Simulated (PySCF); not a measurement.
NMR shielding calculation of C$_{6}$H$_{9}$FOSi

System: C$_{6}$H$_{9}$FOSi.
Method: GIAO PBE0/pcSseg-1 NMR shielding, non-relativistic, gas phase (PySCF 2.14.0).

The geometry comes from this level: GFN2-xTB. It belongs to a series of runs on one base structure; here: constitutional isomer. Figures and captions count atoms from 1; the log counts them from 0 in places.

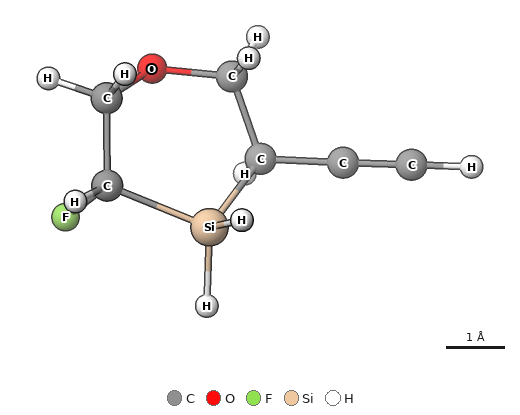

Figure 1. The input geometry (ball-and-stick view, seen at a tilt).

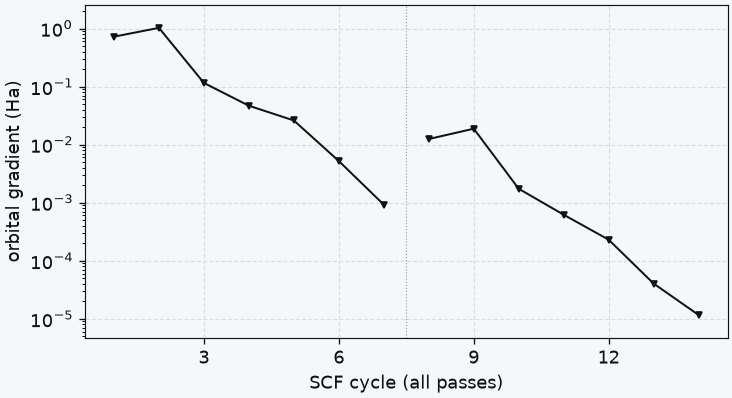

Figure 2. Convergence of the self-consistent field: orbital gradient against the SCF cycle. The dotted line marks the change from a coarse to the final integration grid. The first 7 cycles use a coarse grid, the final grid takes over at cycle 8, and the field converges after 14 cycles in all.

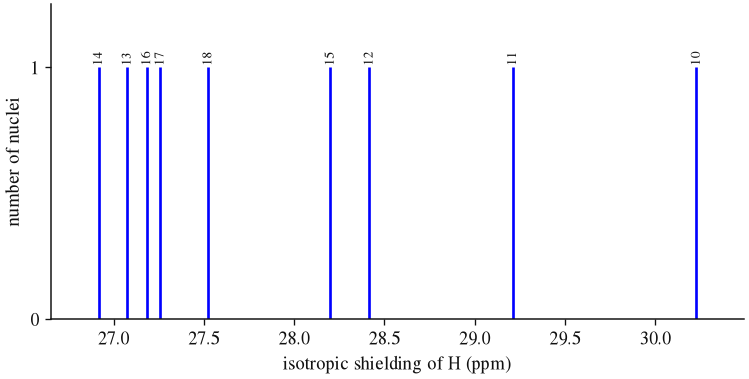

Figure 3. Isotropic shieldings of the hydrogen nuclei in this fixed geometry, labelled by atom number; shielding grows to the right, so chemical shift grows to the left. The least shielded is H14 (26.9 ppm), the most shielded H10 (30.2 ppm).

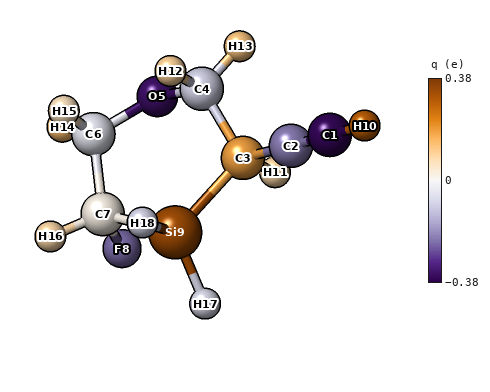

Figure 4. ESP-fitted charges, as the colour of each atom (ball-and-stick view, seen at a tilt; atoms are numbered from 1 in the order of the input). By element: C −0.36 to +0.18, O −0.34, F −0.23, Si +0.33 and H −0.08 to +0.29 e.

The input that produced these results follows, with the program's output.

### Input
```
{"job": {"kind": "nmr", "xc": "PBE0", "basis": "pcSseg-1"}, "charge": 0, "multiplicity": 1}
C      3.343741    -0.809192     0.771091
C      2.211460    -0.793541     0.381928
C      0.849232    -0.741594    -0.089665
C      0.683783     0.371297    -1.143976
O     -0.608697     0.413232    -1.694995
C     -1.595121     0.982958    -0.874331
C     -1.960640     0.161310     0.361388
F     -2.693300    -0.953216    -0.032066
Si    -0.406702    -0.440187     1.321526
H      4.337574    -0.840527     1.104919
H      0.618680    -1.694047    -0.581301
H      0.946917     1.346304    -0.704570
H      1.351475     0.182837    -1.990291
H     -2.472322     1.085770    -1.519843
H     -1.278228     1.981276    -0.532251
H     -2.646813     0.750312     0.979663
H     -0.731312    -1.660560     2.052675
H      0.041513     0.663887     2.178441
```

The first line tells a small driver script what to run in PySCF; the rest is the geometry in Å.

Run as:
```bash
OMP_NUM_THREADS=1 python <driver script> task.json out
```

### Output
```
coarse grid: 15896 points
cycle   1  E = -697.7169793776  dE =  1.224e+00  |g| = 7.241e-01  |ddm| = 3.986e+00
cycle   2  E = -697.6329174913  dE =  8.406e-02  |g| = 1.028e+00  |ddm| = 1.775e+00
cycle   3  E = -697.8132570349  dE = -1.803e-01  |g| = 1.155e-01  |ddm| = 1.136e+00
cycle   4  E = -697.8155467107  dE = -2.290e-03  |g| = 4.679e-02  |ddm| = 1.390e-01
cycle   5  E = -697.8159352184  dE = -3.885e-04  |g| = 2.604e-02  |ddm| = 5.420e-02
cycle   6  E = -697.8160936898  dE = -1.585e-04  |g| = 5.211e-03  |ddm| = 2.162e-02
cycle   7  E = -697.8161003771  dE = -6.687e-06  |g| = 9.223e-04  |ddm| = 4.684e-03
final grid: 150336 points
cycle   8  E = -697.8888626030  dE = -3.725e-05  |g| = 1.247e-02  |ddm| = 4.051e-02
cycle   9  E = -697.8888277748  dE =  3.483e-05  |g| = 1.879e-02  |ddm| = 2.662e-02
cycle  10  E = -697.8888919951  dE = -6.422e-05  |g| = 1.735e-03  |ddm| = 1.697e-02
cycle  11  E = -697.8888926006  dE = -6.054e-07  |g| = 6.189e-04  |ddm| = 1.846e-03
cycle  12  E = -697.8888926822  dE = -8.160e-08  |g| = 2.297e-04  |ddm| = 5.774e-04
cycle  13  E = -697.8888926947  dE = -1.255e-08  |g| = 4.032e-05  |ddm| = 2.233e-04
cycle  14  E = -697.8888926950  dE = -3.483e-10  |g| = 1.159e-05  |ddm| = 5.637e-05
converged SCF energy = -697.8888926950

GIAO shielding tensors (ppm)
atom      isotropic    diamagn.    paramagn.     s11        s22        s33       span
  0 C      110.590     257.404    -146.814     35.238     44.687    251.846    216.608
  1 C      100.635     258.139    -157.504     -2.249      7.091    297.063    299.312
  2 C      174.157     250.576     -76.419    149.921    177.653    194.898     44.976
  3 C      111.546     244.314    -132.768     80.837     94.164    159.637     78.801
  4 O      292.083     395.162    -103.079    249.802    302.102    324.345     74.544
  5 C      109.127     243.780    -134.654     86.611     97.101    143.669     57.057
  6 C      101.319     249.382    -148.063     63.045     79.298    161.613     98.567
  7 F      413.424     473.760     -60.335    347.686    435.509    457.079    109.393
  8 Si     394.780     878.779    -484.000    373.155    389.729    421.455     48.301
  9 H       30.228      33.917      -3.689     24.904     24.974     40.807     15.904
 10 H       29.210      28.936       0.274     24.646     28.880     34.105      9.459
 11 H       28.416      30.092      -1.676     24.206     29.120     31.922      7.716
 12 H       27.076      28.856      -1.780     21.975     27.850     31.403      9.428
 13 H       26.917      27.468      -0.551     22.093     25.967     32.690     10.598
 14 H       28.201      29.322      -1.121     23.850     27.669     33.084      9.235
 15 H       27.184      29.149      -1.965     23.612     27.308     30.633      7.021
 16 H       27.259      27.967      -0.708     23.966     25.078     32.731      8.766
 17 H       27.523      28.592      -1.068     24.618     25.933     32.020      7.402
```

### Key numbers

```tsv
quantity	value
outcome	converged
total energy	−697.888893 hartree
HOMO	−7.43 eV
LUMO	0.60 eV
dipole moment	2.21 D
isotropic shielding, C	100.6 to 174.2 ppm
isotropic shielding, O	292.1 ppm
isotropic shielding, F	413.4 ppm
isotropic shielding, Si	394.8 ppm
isotropic shielding, H	26.9 to 30.2 ppm
hardware	1 CPU thread, shared host
wall time	97 s
peak memory	0.92 GiB
```

Hardware used: one thread of Intel Xeon at 2.5 GHz. The machine was shared with other jobs.
